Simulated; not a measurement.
Input

```
crystal:
  lattice:
    - [5.0006128775, 0.0, 0.0]
    - [-2.5003064388, 4.3306577864, 0.0]
    - [0.0, 0.0, 6.9951984411]
  atoms:
    - { symbol: Zn, position: [0.3333333333, 0.6666666667, 0.2013288529] }
    - { symbol: Zn, position: [0.6666666667, 0.3333333333, 0.7986711471] }
    - { symbol: Pb, position: [0.0, 0.0, 0.0] }
    - { symbol: Pb, position: [0.3333333333, 0.6666666667, 0.6647455469] }
    - { symbol: Pb, position: [0.6666666667, 0.3333333333, 0.3352544531] }
basis:
  ecutwfc: 420
kpoints:
  mp_grid: { grid: [6, 6, 6] }
hamiltonian:
  xc: pbe
scf:
  occupations: { method: gaussian, width: 0.1 }
output:
  forces: true
  stress: true
  eigenvalues: true
  write_density: true
  write_potential: true
  elf: true
  volumetric_format: npy
relax:
  adjacent_minimum: "off"
  f_tol: 0.01
  max_steps: 30
  cell: { stress_tol: 0.1, fix: [volume] }
```

Run with:

```sh
dft run input.yaml --threads 1 --pin off --max-ram 2560MiB --backend cpu --events-out ev --progress --plain --runs-dir out
```

Below, planes, directions and counts refer to the conventional cell (a = 4.99 Å, b = 4.99 Å, c = 7.02 Å, α = 90.00°, β = 90.00°, γ = 120.00°).

The fields are those of the relaxed geometry.

Space group P-3m1; a cell that goes back to a database of computed crystals (as listed there, or changed since), not necessarily the ambient phase; a generated structure, not necessarily the stable one; changed on purpose from its base cell (volume × 1.10, shape and atoms relaxed); computed pressure about −3 GPa in this cell.

The calculation used an electronic-structure code, DFT PBE, scalar-relativistic, plane waves, PAW.

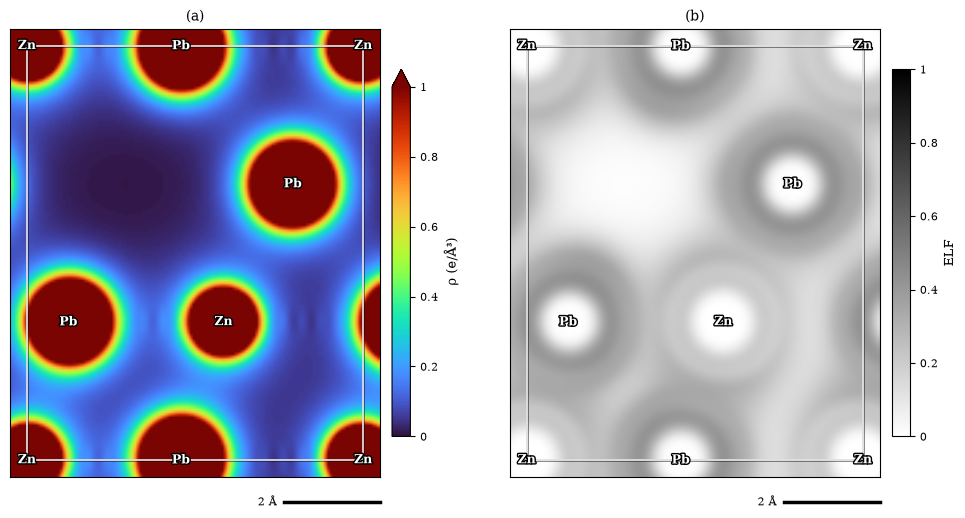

Zn₂Pb₃. (a) valence pseudo-density; (b) ELF on the (110) plane of the conventional cell.

Core electrons are frozen (PAW), and the valence fields are smoothed inside the atomic spheres.

> Read the bonding off the picture.

The plane passes through Zn and Pb nuclei.
Zn–Pb (3.01 Å): ρ at the midpoint is about 0.2 e/Å³; the ELF is about 0.35 at the midpoint.
Zn–Pb (3.23 Å): ρ at the midpoint is about 0.15 e/Å³; the ELF is about 0.25 at the midpoint (no localised pair shows between them).
Between the atoms the lowest density in this plane is 0.008 e/Å³.

Run time: the PBE fixed-volume relaxation behind this (5 atoms in its input) took 49 s on one thread of Intel Xeon Platinum 8375C (Ice Lake), with a peak memory of 0.58 GiB. The host was shared with other jobs. The program was a development build.
